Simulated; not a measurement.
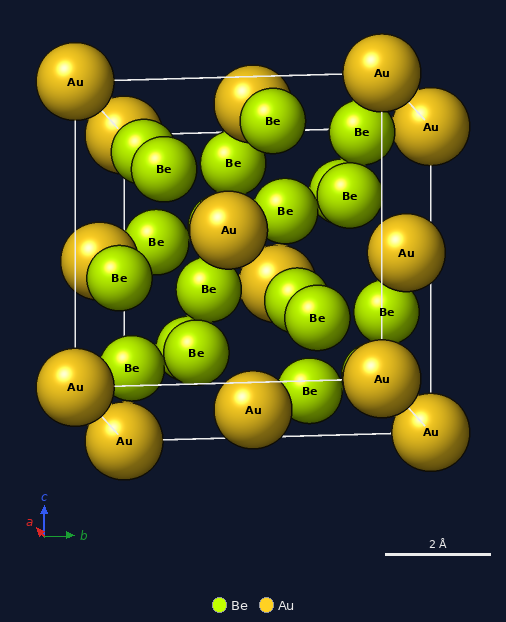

The input geometry (spheres-only view of the cell 4 times as large as that of the calculation, set on its symmetry axes, seen at an oblique angle). An atom can appear more than once, as a periodic image.

## Geometry relaxation, with input and output: Be5Au

The run: geometry relaxation of Be5Au (F-43m, 6 atoms in the cell). Method and program: DFT PBE, scalar-relativistic, plane waves, PAW, no spin polarisation.

The structure was made by a generator, so it may or may not be a known phase.

What the program printed
```
Warning: output.stress: scf.convergence.dr2_threshold = 1e-7 eV (the SCF's general default) is looser than the 6e-10 eV advised for a printed stress (1e-10 eV for each atom of the cell: 6). What an SCF threshold leaves in a stress goes as its square root, and in the free energy as the threshold itself, and one threshold admits the most on a small cell: of the crystals measured, under no hybrid functional and no lock of the moments, on runs that ended without the residual-converged pass, on stresses that held no estimate of that error, the worst erred by over 100 MPa in a component at 1e-7 eV an atom and by under 5 at 1e-10. Every solve of this run answers to scf.convergence.dr2_threshold, and the tensor of one is reported: a single SCF on the reported geometry and on this run's grids (its basis.xc_grid and basis.ecutrho_ratio typed), with scf.convergence.dr2_threshold at 6e-10 eV or tighter, prints it and tightens no other solve. Else set scf.convergence.dr2_threshold to 6e-10 eV or tighter. The threshold is an SCF's pass mark: one that does not reach it within its budget of iterations ends unconverged, or closes short of it on a stop that the run arms, and scf.convergence.dr2_threshold's page says what that costs each kind of run
Engine: dft, x86_64-unknown-linux-gnu
Pseudopotentials: kind: paw
Pseudopotential: Be, paw, valence charge 2, recommended cutoff 420 eV (normal), Be.paw
Pseudopotential: Au, paw, valence charge 19, recommended cutoff 420 eV (normal), Au.paw
Functional definition: PBE
  parameter kappa = 0.804
  parameter beta = 0.06672455060314922
  exchange = pbe_x(kappa = kappa, mu = beta*pi^2/3)
  correlation = pbe_c(beta = beta)
Crystal: 6 atoms, lattice volume = 51.978 Å³
Basis set: ecut = 420 eV, 965 PW (Γ), exchange–correlation on 60×60×60 points (8 copies of the dense FFT grid, shifted against one another)
Bands: 21, of which v1, the nominal top of the filled ones, is band 15 counted from 1 (14 counted from 0)
Symmetry: 24 space group operations
Space group: F-43m (ITA 216), of the structure as read, at distance tolerance 3.7e-5 Å
k-points: 47 of 1000 (time reversal used)
Non-local potential: Be, projectors of the file, l = 0: 2, l = 1: 2, l = 2: 1
Non-local potential: Au, projectors of the file, l = 0: 3, l = 1: 2, l = 2: 2, l = 3: 1
PAW form: soft (Blöchl's): semilocal exchange-correlation on the pseudo side does not see the compensation charge
PAW one-centre angular grid: Be, 110 points (default); XC on 64 Gauss nodes
PAW one-centre angular grid: Au, 590 points (default); XC on 64 Gauss nodes
Initial density: superposition of atomic densities (neutral atoms: chi_scale 0, normalization atom), corrected by the library's trained network
Initial wavefunctions: pseudopotential atomic-orbital guess
Functional: x = pbe(κ = 0.804, μ = 0.2195149727645171), c = pbe(β = 0.06672455060314922)
SCF iter   1: F=—  HF=-13613.448595 eV  |F-HF|=—  |Δ(HF+E_count)|=         —  Δρ=1.94e-3  dr2=1.08e-3  ethr=1.77e-3  ⟨swp⟩=5.3  Hψ=4681  notcnv=0
preconditioner: auto → none  [insulator: Δε(μ)=0.200 eV  Ē_g=10.797 eV  σ=0.100 eV  W_gap=0.63  n_scr=14 (ndim 8)  ℏωp=23.6 eV  f_vac=0.000  D(μ)=1.29/eV (n_scr^D=14)  ε∞_Penn≈5.8]
SCF iter   2: F=—  HF=-13613.448514 eV  |F-HF|=—  |Δ(HF+E_count)|=   8.09e-5  Δρ=8.39e-4  dr2=1.03e-4  ethr=3.72e-6  ⟨swp⟩=2.2  Hψ=1761  notcnv=0
SCF iter   3: F=—  HF=-13613.448451 eV  |F-HF|=—  |Δ(HF+E_count)|=   6.32e-5  Δρ=1.86e-4  dr2=6.78e-6  ethr=3.57e-7  ⟨swp⟩=1.8  Hψ=1324  notcnv=0
iter 4 did not close the SCF: its close was put off for the readings that it lacked (scf_convergence_deferred on its scf_iter line)
SCF iter   4: F=-13613.448446 eV  HF=-13613.448447 eV  |F-HF|=3.67e-8  |Δ(HF+E_count)|=   4.09e-6  Δρ=1.64e-5  dr2=6.07e-8  ethr=2.34e-8  ⟨swp⟩=2.7  Hψ=1427  notcnv=0
iter 5 did not close the SCF: its close was put off for the readings that it lacked (scf_convergence_deferred on its scf_iter line)
SCF iter   5: F=-13613.448446 eV  HF=-13613.448446 eV  |F-HF|=6.97e-10  |Δ(HF+E_count)|=   1.27e-8  Δρ=4.73e-6  dr2=5.26e-9  ethr=2.09e-10  ⟨swp⟩=2.0  Hψ=1593  notcnv=0
SCF iter   6: F=-13613.448446 eV  HF=-13613.448446 eV  |F-HF|=1.66e-10  |Δ(HF+E_count)|=  6.46e-10  Δρ=8.44e-7  dr2=2.90e-10  ethr=1.81e-11  ⟨swp⟩=3.7  Hψ=3531  notcnv=0
SCF 1 converged in 6 iterations: F = -13613.448446 eV  dr2 = 2.90e-10
  greatest PAW one-centre occupation: 1.001 electrons in one spin orbital (limit 2), on the Au atom at site 5 (counted from 0), in its partial waves of l = 0
relax step   1: F+E_penalty+E_count = -13613.44844650 eV  Δ(F+E_penalty+E_count) = +0.000e0 eV  max|allowed force component| = 1.806e-2 eV/Å  Δτ_max = 0.0000 Å  (6 SCF iters, dr2 threshold 2.50e-6 eV, accepted)
Initial density: handed on by an earlier stage of this run
Initial wavefunctions: those handed on with the density
iter 1 solved again at ethr=9.85e-8 eV; its pass at ethr=3.10e-3 eV (dr2=2.86e-5 eV) is discarded
SCF iter   1: F=—  HF=-13613.448525 eV  |F-HF|=—  |Δ(HF+E_count)|=         —  Δρ=1.62e-4  dr2=2.97e-5  ethr=9.85e-8  ⟨swp⟩=1.9  Hψ=3161  notcnv=0
preconditioner: auto → none  [insulator: Δε(μ)=0.197 eV  Ē_g=10.793 eV  σ=0.100 eV  W_gap=0.61  n_scr=14 (ndim 8)  ℏωp=23.6 eV  f_vac=0.000  D(μ)=1.29/eV (n_scr^D=8)  ε∞_Penn≈5.8]
SCF iter   2: F=—  HF=-13613.448508 eV  |F-HF|=—  |Δ(HF+E_count)|=   1.71e-5  Δρ=2.12e-5  dr2=2.33e-7  ethr=9.85e-8  ⟨swp⟩=2.2  Hψ=1162  notcnv=0
iter 3 did not close the SCF: its close was put off for the readings that it lacked (scf_convergence_deferred on its scf_iter line)
SCF iter   3: F=-13613.448508 eV  HF=-13613.448508 eV  |F-HF|=1.84e-9  |Δ(HF+E_count)|=   5.28e-8  Δρ=6.87e-6  dr2=9.73e-9  ethr=8.03e-10  ⟨swp⟩=2.1  Hψ=1300  notcnv=0
iter 4 did not close the SCF: its close was put off for the readings that it lacked (scf_convergence_deferred on its scf_iter line)
SCF iter   4: F=-13613.448508 eV  HF=-13613.448508 eV  |F-HF|=2.51e-10  |Δ(HF+E_count)|=   2.49e-9  Δρ=1.59e-6  dr2=3.84e-10  ethr=3.35e-11  ⟨swp⟩=2.0  Hψ=1342  notcnv=0
iter 5 did not close the SCF: its close was put off for the readings that it lacked (scf_convergence_deferred on its scf_iter line)
SCF iter   5: F=-13613.448508 eV  HF=-13613.448508 eV  |F-HF|=0.00e0  |Δ(HF+E_count)|=  2.64e-10  Δρ=1.62e-7  dr2=6.02e-12  ethr=1.32e-12  ⟨swp⟩=2.1  Hψ=1333  notcnv=0
SCF iter   6: F=-13613.448508 eV  HF=-13613.448508 eV  |F-HF|=3.64e-12  |Δ(HF+E_count)|=    0.00e0  Δρ=3.41e-8  dr2=3.61e-13  ethr=1.00e-12  ⟨swp⟩=3.6  Hψ=2752  notcnv=0
SCF 2 converged in 6 iterations: F = -13613.448508 eV  dr2 = 3.61e-13
relax step   2: F+E_penalty+E_count = -13613.44850768 eV  Δ(F+E_penalty+E_count) = -6.118e-5 eV  max|allowed force component| = 7.488e-3 eV/Å  Δτ_max = 0.0007 Å  (6 SCF iters, accepted)
```

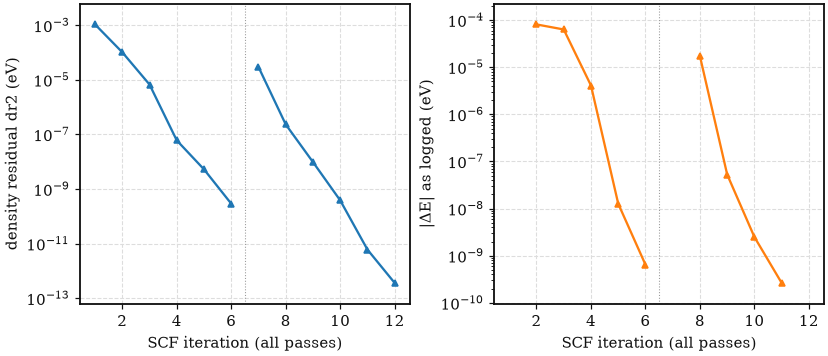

Convergence of the self-consistent field: density residual dr2 and size of the energy change against the SCF iteration. The dotted lines part the SCF passes of the relaxation: geometry steps, rejected trials and re-solves on a re-selected basis. The passes take 6 and 6 iterations.

```
SCF converged after 6 iterations
Free energy (F): -13613.448508 eV
Harris-Foulkes:  -13613.448508 eV  (|F-HF|=3.64e-12)
Internal energy: -13613.442062 eV  (E = F + TS)
E sigma→0 (E₀):  -13613.445285 eV
Entropy (-TS):   -0.006446 eV (-1.074 meV/atom)
Fermi energy:    14.177763 eV
--- Per-component energies (eV) ---
  E_band       = -297.775035
  E_kinetic    = 714.494415
  E_local      = -2675.116071  (includes V_loc(G=0)·N_el)
  E_nonlocal   = 92.058372
  E_hartree    = 1160.170059
  E_xc         = -331.322914
  E_vxc        = -385.280914  (∫ρ·V_xc dr)
  E_paw        = -10001.830584  (= ΣΔE_a)
  E_vpaw       = -364.272291  (= ΣTr[D̂ρ^β])
  E_aug_tail   = 0.001301  (compensation charges beyond the density's cutoff)
  E_ewald      = -2571.896639
  E_smearing   = -0.006446  (= −TS)
  E_closure    = 0.000000  (closes the sum)
  Σ components = -13613.448508   (vs F -13613.448508, Δ=0.00e0)
--- Forces (eV/Å), atoms counted from 1 ---
  atom   1  Be    -0.00748815     0.00748815    -0.00748815
  atom   2  Be    -0.00748815    -0.00748815     0.00748815
  atom   3  Be     0.00748815     0.00748815     0.00748815
  atom   4  Be     0.00748815    -0.00748815    -0.00748815
  atom   5  Be     0.00000000     0.00000000     0.00000000
  atom   6  Au     0.00000000    -0.00000000     0.00000000
  max |Σ_I F_I| component: 2.69e-17 eV/Å
--- Stress (GPa, compression-positive) ---
       15.824897       0.000000      -0.000000
       -0.000000      15.824897       0.000000
       -0.000000       0.000000      15.824897
  P = ⅓ Tr σ = 15.8249 GPa (158.249 kbar)
--- Band table (eV; the first three rows and the last of 47) ---
  k-point 0: bands = ["-94.0658", "-45.4705", "-45.4705", "-45.4705", "1.6742", "6.1412", "6.1412", "6.1412", "6.6698", "6.6698", "9.4328", "12.5938", "12.5938", "12.5938", "15.8966", "16.0279", "16.0279", "16.0279", "18.0490", "18.0490", "19.2392"]
  k-point 1: bands = ["-94.0658", "-45.4707", "-45.4706", "-45.4706", "1.7863", "6.0820", "6.1709", "6.1709", "6.6808", "6.6808", "9.4023", "11.8717", "12.5219", "12.5219", "15.7725", "15.7725", "15.9370", "16.6558", "18.0549", "18.0549", "19.2632"]
  k-point 2: bands = ["-94.0658", "-45.4710", "-45.4706", "-45.4706", "2.1162", "5.9154", "6.2234", "6.2234", "6.7483", "6.7483", "9.1748", "10.7331", "12.2622", "12.2622", "15.3673", "15.3673", "15.9543", "17.6238", "18.2537", "18.2537", "19.7901"]
  k-point 46: bands = ["-94.0658", "-45.4716", "-45.4714", "-45.4712", "4.9058", "5.3769", "5.7218", "5.7863", "7.1657", "7.3833", "7.8981", "8.3408", "8.9561", "12.3630", "13.0379", "16.6276", "16.9960", "19.6368", "21.0881", "21.3064", "22.0314"]
--- Relaxed structure (2 steps of the walk, 2 accepted, 0 SCFs on fresh bases) ---
  F+E_penalty+E_count = -13613.44850768 eV   max|allowed force component| = 7.488e-3 eV/Å
  atoms:
    - { symbol: Be, position: [0.37546430051228746, 0.8736070984631374, 0.3754643005122875] }
    - { symbol: Be, position: [0.37546430051228746, 0.37546430051228746, 0.8736070984631374] }
    - { symbol: Be, position: [0.37546430051228746, 0.37546430051228746, 0.37546430051228746] }
    - { symbol: Be, position: [0.8736070984631374, 0.37546430051228746, 0.3754643005122875] }
    - { symbol: Be, position: [0.75, 0.75, 0.75] }
    - { symbol: Au, position: [-2.1351661335848484e-20, -4.965288137873342e-35, 1.2200949334770552e-20] }
```

Trajectory as extended XYZ (Å, eV, eV/Å), 2 frames, from step=1 to step=2
```
6
Lattice="0.0000 2.9621 2.9621 2.9621 0.0000 2.9621 2.9621 2.9621 0.0000" Properties=species:S:1:pos:R:3:forces:R:3 step=1 energy=-13613.44845
Be    3.7002    2.2239    3.7002   -0.0181   0.0181  -0.0181
Be    3.7002    3.7002    2.2239   -0.0181  -0.0181   0.0181
Be    2.2239    2.2239    2.2239    0.0181   0.0181   0.0181
Be    2.2239    3.7002    3.7002    0.0181  -0.0181  -0.0181
Be    4.4431    4.4431    4.4431    0.0000   0.0000   0.0000
Au    0.0000    0.0000    0.0000    0.0000   0.0000   0.0000
6
Lattice="0.0000 2.9621 2.9621 2.9621 0.0000 2.9621 2.9621 2.9621 0.0000" Properties=species:S:1:pos:R:3:forces:R:3 step=2 energy=-13613.44851
Be    3.6998    2.2243    3.6998   -0.0075   0.0075  -0.0075
Be    3.6998    3.6998    2.2243   -0.0075  -0.0075   0.0075
Be    2.2243    2.2243    2.2243    0.0075   0.0075   0.0075
Be    2.2243    3.6998    3.6998    0.0075  -0.0075  -0.0075
Be    4.4431    4.4431    4.4431    0.0000   0.0000   0.0000
Au    0.0000    0.0000    0.0000    0.0000   0.0000   0.0000
```

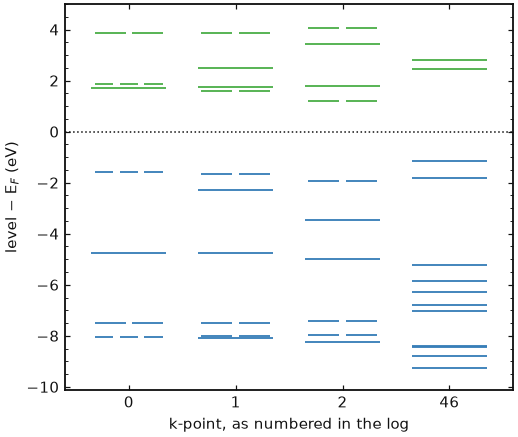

Kohn–Sham levels near the Fermi level (dotted) at the few k-points that the log prints; levels within 0.02 eV of each other stand side by side. The system is metallic on the full mesh.

The run was set up as follows.

The input
```yaml
crystal:
  lattice:
    - [0.0, 2.9620705262, 2.9620705262]
    - [2.9620705262, 0.0, 2.9620705262]
    - [2.9620705262, 2.9620705262, 0.0]
  atoms:
    - { symbol: Be, position: [0.3753969499, 0.8738091503, 0.3753969499] }
    - { symbol: Be, position: [0.3753969499, 0.3753969499, 0.8738091503] }
    - { symbol: Be, position: [0.3753969499, 0.3753969499, 0.3753969499] }
    - { symbol: Be, position: [0.8738091503, 0.3753969499, 0.3753969499] }
    - { symbol: Be, position: [0.75, 0.75, 0.75] }
    - { symbol: Au, position: [0.0, 0.0, 0.0] }
basis:
  ecutwfc: 420
kpoints:
  mp_grid: { grid: [10, 10, 10] }
hamiltonian:
  xc: pbe
scf:
  occupations: { method: gaussian, width: 0.1 }
output:
  forces: true
  stress: true
  eigenvalues: true
relax:
  adjacent_minimum: "off"
  f_tol: 0.01
  max_steps: 30
```

Launch command:
```bash
dft run input.yaml --threads 1 --pin off --max-ram 2560MiB --backend cpu --events-out ev --progress --plain --runs-dir out
```

Summary

```csv
quantity,value
outcome,converged
space group (tolerance 0.01 Å),F-43m (216)
electrons treated,29
free energy,−13613.4485 eV
Fermi energy,14.178 eV
gap on the k-point mesh,none (metallic)
pressure,15.82 GPa
final volume,51.98 Å³
largest force (length of the vector) at the end,0.013 eV/Å
final cell,"a = 4.189 Å, b = 4.189 Å, c = 4.189 Å, α = 60.00°, β = 60.00°, γ = 60.00°"
hardware,"1 thread of Intel Xeon @ 2.50GHz (Skylake/Cascade Lake), 189 GiB of memory available, shared host"
wall time,21 s
peak memory,0.4 GiB
```

Warnings of the run: the SCF threshold is looser than advised for the printed stress. Spin–orbit coupling is left out, which matters for Au. The cell is under a pressure of 15.8 GPa at this level, so it is not at its equilibrium volume.
